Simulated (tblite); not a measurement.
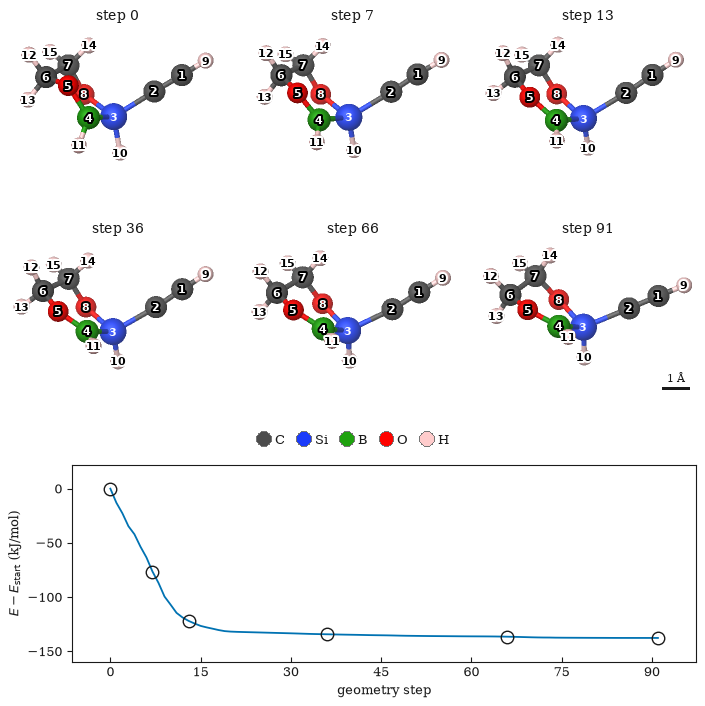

Frames of a relaxation of C4H7BO2Si, marked on the history of the run. Style: ball-and-stick. Shown at a tilt.

Level of theory: GFN2-xTB geometry optimisation, gas phase in tblite. 

What happens along the run?

Answer. The atom that moves furthest after the best rigid fit is H11 (1.31 Å). Largest moves by element: H 1.31 Å, O 0.60 Å, C 0.39 Å, B 0.18 Å, Si 0.10 Å. Some distances before and after: B4–O5 1.459 → 1.332 Å, Si3–O8 1.732 → 1.660 Å, C2–Si3 1.812 → 1.866 Å, C7–O8 1.427 → 1.391 Å. Bond angles that change, for instance: B4–O5–C6 109.8° → 124.1°, B4–Si3–H10 111.2° → 125.1°, Si3–B4–H11 118.1° → 129.7°. Groups turn about O5–C6 by about 25°, Si3–O8 by about 20°. After 91 geometry steps the energy has fallen by 137.6 kJ/mol. Cost: 1 s on 1 thread of Arm Neoverse N1, on a shared host. From step 0 to 7: H11 moves most (0.40 Å), energy −76.4 kJ/mol. From step 7 to 13: H atoms move most (0.31 Å), energy −45.5 kJ/mol. From step 13 to 36: H11 moves most (0.37 Å), energy −12.3 kJ/mol. From step 36 to 66: H12 moves most (0.28 Å), energy −2.24 kJ/mol. From step 66 to 91: H9 moves most (0.37 Å), energy −1.15 kJ/mol.

```tsv
step	E − E(0), kJ/mol
0	0.00
1	-13.00
2	-22.70
3	-34.61
4	-42.05
5	-53.48
6	-63.47
7	-76.42
8	-86.91
9	-99.47
10	-106.88
14	-124.35
19	-131.35
23	-132.33
27	-132.93
31	-133.54
36	-134.26
40	-134.70
44	-135.12
48	-135.51
53	-135.89
57	-136.06
61	-136.20
65	-136.39
70	-137.05
74	-137.38
78	-137.50
82	-137.58
87	-137.63
91	-137.65
```
